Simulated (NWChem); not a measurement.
# Polarizability calculation of BH₃O₂

The run: polarizability calculation of BH₃O₂, SMILES OBO. Method and program: SVWN5/def2-TZVPP, RKS (NWChem 7.3.0).

The geometry comes from this level: PBE0-D4/def2-TZVP.

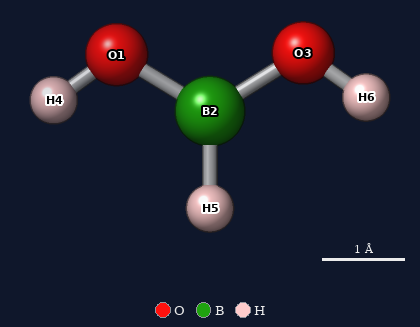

The structure (ball-and-stick view, seen on its broad side; atoms are numbered from 1 in the order of the input). Bond lengths as drawn: B–H 1.20 Å, B–O 1.36 Å and H–O 0.96 Å.

**The input**
```
start bh3o2
memory stack 880 mb heap 220 mb global 1100 mb
geometry units angstroms noautosym nocenter noautoz
 O       -1.176200      -0.524500      -0.251800
 B        0.049500       0.028100      -0.072900
 O        0.580600      -0.053800       1.172500
 H       -1.494700      -0.433500      -1.150600
 H        0.637800       0.565600      -0.976100
 H        1.445200       0.354100       1.232800
end
basis spherical bse
 * library def2-TZVPP
end
dft
 xc slater vwn_5
 mult 1
 grid fine
 convergence energy 1e-08
 maxiter 100
 mulliken
 print low
end
property
 response 1 0
end
task dft property
```

Machine: 1 thread of Intel Xeon (Sapphire Rapids), 16 GiB of memory available, shared host.

Launch command:
```bash
nwchem bh3o2.nw > bh3o2.out
```

**Log**
```
Northwest Computational Chemistry Package (NWChem) 7.3.0
             --------------------------------------------------------

           Job information
           ---------------

    nwchem branch   = 7.3.0
    use scalapack   = T
    input           = bh3o2.nw
    prefix          = bh3o2.
    data base       = ./bh3o2.db
    status          = startup
    nproc           =        1

           Memory information
           ------------------

    heap     =     28835834 doubles =      220.0 Mbytes
    stack    =    115343359 doubles =      880.0 Mbytes
    global   =    144179200 doubles =     1100.0 Mbytes (distinct from heap & stack)
    total    =    288358393 doubles =     2200.0 Mbytes
    verify   = yes
    hardfail = no

           Directory information
           ---------------------

  0 permanent = .
  0 scratch   = .

                                NWChem Input Module
                                -------------------

 Scaling coordinates for geometry "geometry" by  1.889725989
 (inverse scale =  0.529177249)

                             Geometry "geometry" -> ""
                             -------------------------

 Output coordinates in angstroms (scale by  1.889725989 to convert to a.u.)

  No.       Tag          Charge          X              Y              Z
 ---- ---------------- ---------- -------------- -------------- --------------
    1 O                    8.0000    -1.17620000    -0.52450000    -0.25180000
    2 B                    5.0000     0.04950000     0.02810000    -0.07290000
    3 O                    8.0000     0.58060000    -0.05380000     1.17250000
    4 H                    1.0000    -1.49470000    -0.43350000    -1.15060000
    5 H                    1.0000     0.63780000     0.56560000    -0.97610000
    6 H                    1.0000     1.44520000     0.35410000     1.23280000

      Atomic Mass
      -----------

      O                 15.994910
      B                 11.009310
      H                  1.007825

 Effective nuclear repulsion energy (a.u.)      66.7052493630

            Nuclear Dipole moment (a.u.)
            ----------------------------
        X                 Y               Z
 ---------------- ---------------- ----------------
    -7.4247334091    -7.5583370365    11.5409345575

            XYZ format geometry
            -------------------
     6
 geometry
 O                    -1.17620000    -0.52450000    -0.25180000
 B                     0.04950000     0.02810000    -0.07290000
 O                     0.58060000    -0.05380000     1.17250000
 H                    -1.49470000    -0.43350000    -1.15060000
 H                     0.63780000     0.56560000    -0.97610000
 H                     1.44520000     0.35410000     1.23280000

 ==============================================================================
                                internuclear distances
 ------------------------------------------------------------------------------
       center one      |      center two      | atomic units |  angstroms
 ------------------------------------------------------------------------------
    2 B                |   1 O                |     2.56315  |     1.35636
    3 O                |   2 B                |     2.56321  |     1.35639
    4 H                |   1 O                |     1.81016  |     0.95790
    5 H                |   2 B                |     2.27614  |     1.20448
    6 H                |   3 O                |     1.81015  |     0.95789
 ------------------------------------------------------------------------------
                         number of included internuclear distances:          5
 ==============================================================================

 ==============================================================================
                                 internuclear angles
 ------------------------------------------------------------------------------
        center 1       |       center 2       |       center 3       |  degrees
 ------------------------------------------------------------------------------
    2 B                |   1 O                |   4 H                |   112.68
    1 O                |   2 B                |   3 O                |   116.77
    1 O                |   2 B                |   5 H                |   121.62
    3 O                |   2 B                |   5 H                |   121.61
    2 B                |   3 O                |   6 H                |   112.68
 ------------------------------------------------------------------------------
                            number of included internuclear angles:          5
 ==============================================================================

 Summary of "ao basis" -> "" (spherical)
 ------------------------------------------------------------------------------
       Tag                 Description            Shells   Functions and Types
 ---------------- ------------------------------  ------  ---------------------
 *                         def2-TZVPP                 on all atoms

                              NWChem Property Module
                              ----------------------

                                 NWChem DFT Module
                                 -----------------

                      Basis "ao basis" -> "ao basis" (spherical)
                      -----
  [basis functions not shown]

 Summary of "ao basis" -> "ao basis" (spherical)
 ------------------------------------------------------------------------------
       Tag                 Description            Shells   Functions and Types
 ---------------- ------------------------------  ------  ---------------------
 O                         def2-TZVPP               11       31   5s3p2d1f
 B                         def2-TZVPP               11       31   5s3p2d1f
 H                         def2-TZVPP                6       14   3s2p1d

  Caching 1-el integrals
   Time after variat. SCF:      0.4

     ---------------------------------------------
      Total Density - Mulliken Population Analysis
     ---------------------------------------------

    Atom       Charge   Shell Charges
 -----------   ------   -------------------------------------------------------
    1 O    8     8.63   0.79  1.18  0.60  0.90  0.24  2.02  2.11  0.76  0.00  0.01  0.00
    2 B    5     4.40   0.92  1.06  0.52  0.45  0.07  0.73  0.40  0.05  0.09  0.09  0.03
    3 O    8     8.63   0.79  1.18  0.60  0.90  0.24  2.02  2.11  0.76  0.00  0.01  0.00
    4 H    1     0.64   0.20  0.31  0.06  0.02  0.04  0.01
    5 H    1     1.06   0.24  0.52  0.28  0.00  0.01  0.00
    6 H    1     0.64   0.20  0.31  0.06  0.02  0.04  0.01
   Time prior to 1st pass:      0.4

           Memory utilization after 1st SCF pass:
           Heap Space remaining (MW):        0.00                  56
          Stack Space remaining (MW):      115.34           115342500

   convergence    iter        energy       DeltaE   RMS-Dens  Diis-err    time
 ---------------- ----- ----------------- --------- --------- ---------  ------
 d= 0,ls=0.0,diis     1   -175.8041522439 -2.43D+02  8.75D-03  1.88D+00     2.5
 d= 0,ls=0.0,diis     2   -175.6017670985  2.02D-01  6.58D-03  3.40D+00     4.6
 d= 0,ls=0.0,diis     3   -175.8825795824 -2.81D-01  1.36D-03  3.97D-01     6.6
 d= 0,ls=0.0,diis     4   -175.9147919003 -3.22D-02  2.85D-04  3.59D-03     8.6
 d= 0,ls=0.0,diis     5   -175.9151997758 -4.08D-04  6.10D-05  9.81D-05    10.7
  Resetting Diis
 d= 0,ls=0.0,diis     6   -175.9152088981 -9.12D-06  1.99D-05  1.71D-05    12.7
 d= 0,ls=0.0,diis     7   -175.9152108391 -1.94D-06  7.55D-06  9.16D-07    14.8
 d= 0,ls=0.0,diis     8   -175.9152105846  2.55D-07  4.66D-06  3.92D-06    16.9
 d= 0,ls=0.0,diis     9   -175.9152109291 -3.44D-07  8.11D-07  2.36D-08    18.9
 d= 0,ls=0.0,diis    10   -175.9152109314 -2.38D-09  1.79D-07  2.01D-09    21.0

         Total DFT energy =     -175.915210931428
      One electron energy =     -374.396368704428
           Coulomb energy =      152.753424776402
    Exchange-Corr. energy =      -20.977516366438
 Nuclear repulsion energy =       66.705249363035

 Numeric. integr. density =       24.000000019803

     Total iterative time =     20.5s

     ---------------------------------------------
      Total Density - Mulliken Population Analysis
     ---------------------------------------------

    Atom       Charge   Shell Charges
 -----------   ------   -------------------------------------------------------
    1 O    8     8.19   0.78  1.19  0.59  0.84  0.29  1.95  1.75  0.78  0.00  0.01  0.00
    2 B    5     5.01   0.90  1.06  0.51  0.43  0.06  1.08  0.57  0.10  0.10  0.16  0.04
    3 O    8     8.20   0.78  1.19  0.59  0.84  0.29  1.95  1.75  0.78  0.00  0.01  0.00
    4 H    1     0.80   0.25  0.40  0.04  0.02  0.07  0.01
    5 H    1     0.99   0.25  0.46  0.28  0.00 -0.00  0.00
    6 H    1     0.80   0.25  0.40  0.04  0.02  0.07  0.01

     -------------------------------------------
      Total Density - Lowdin Population Analysis
     -------------------------------------------

    Atom       Charge   Shell Charges
 -----------   ------   -------------------------------------------------------
    1 O    8     7.53   0.86  1.09  0.47  0.48  0.27  1.73  1.71  0.86  0.00  0.05  0.00
    2 B    5     5.75   0.94  1.00  0.32  0.26  0.16  0.90  0.82  0.26  0.19  0.66  0.25
    3 O    8     7.53   0.86  1.09  0.47  0.48  0.27  1.73  1.71  0.86  0.00  0.05  0.00
    4 H    1     1.09   0.24  0.31  0.11  0.05  0.29  0.10
    5 H    1     1.02   0.24  0.43  0.27  0.01  0.07  0.01
    6 H    1     1.09   0.24  0.31  0.11  0.05  0.29  0.10
 *** CALLING NEW AORESP DRIVER FOR CLOSED AND OPEN SHELLS ***
 Entering AOResponse driver routine

          ****************
          *** RESPONSE ***
          ****************

          -----------------------------------------------
          Solving response equations for perturbing field
          -----------------------------------------------

 number of frequencies:     1
 frequency in a.u.:  0.0000000E+00
 Perturbing field: electric
 Using El. Dipole Length Gauge

 Setting up CPKS with frequency omega =      0.00000000 a.u.

 STATIC response

                                NWChem CPHF Module
                                ------------------

  scftype          =     RHF
  nclosed          =       12
  nopen            =        0
  variables        =     1476
  # of vectors     =        3
  tolerance        = 0.10D-03
  level shift      = 0.00D+00
  max iterations   =       50
  max subspace     =       30

 SCF residual:    2.3507156863016683E-005

Iterative solution of linear equations
  No. of variables     1476
  No. of equations        3
  Maximum subspace       30
        Iterations       50
       Convergence  1.0D-04
        Start time     23.0

   iter   nsub   residual    time
   ----  ------  --------  ---------
     1      3    3.15D+00      27.0
     2      6    2.09D+00      31.0
     3      9    2.06D-01      35.0
     4     12    2.98D-02      39.0
     5     15    5.64D-03      42.9
     6     18    9.71D-04      46.9
     7     21    8.38D-05      50.9

 Electric Dipole Response Matrix (nonzero elements):

              1        2        3
    1   26.6781   3.0292   3.1685
    2    3.0292  20.3676  -0.5339
    3    3.1685  -0.5339  26.3267

 ------------------------------------------
 average:        24.45745 + I       0.00000

 DFT Linear Response polarizability / au
 Frequency  =       0.0000000 / au
 Wavelength = -999999.0000000 / nm
              X              Y              Z
 -----------------------------------------------
 X      26.6781106      3.0292202      3.1684656
 Y       3.0292215     20.3675768     -0.5339447
 Z       3.1684651     -0.5339431     26.3266738
 -----------------------------------------------
 Eigenvalues =      30.0584302     18.7331939     24.5807372
 Isotropic   =      24.4574537
 Anisotropic =       9.8096855
 -----------------------------------------------

 Magnetic Dipole Response Matrix (nonzero elements):
 Optical rotation tensor Beta

 *** static G'=0. Use GPRIME input with finite omega
 *** or better ORBETA without GPRIME for small or zero freq.

 zero matrix

 ------------------------------------------
 average:         0.00000 + I       0.00000

 Exiting AOResponse driver routine

 Task  times  cpu:       50.9s     wall:       50.9s
 Total times  cpu:       50.9s     wall:       50.9s
```

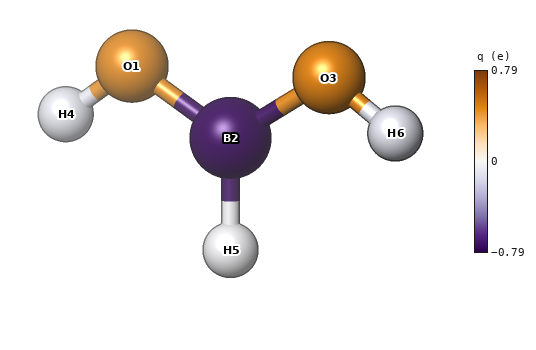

Löwdin charges, as the colour of each atom (ball-and-stick view, seen at a tilt; atoms are numbered from 1 in the order of the input). By element: O +0.47, B −0.75 and H −0.09 to −0.02 e.

**Key numbers**

- outcome: converged
- total energy: −175.915211 hartree
- wall time: 52 s
- peak memory: 0.12 GiB
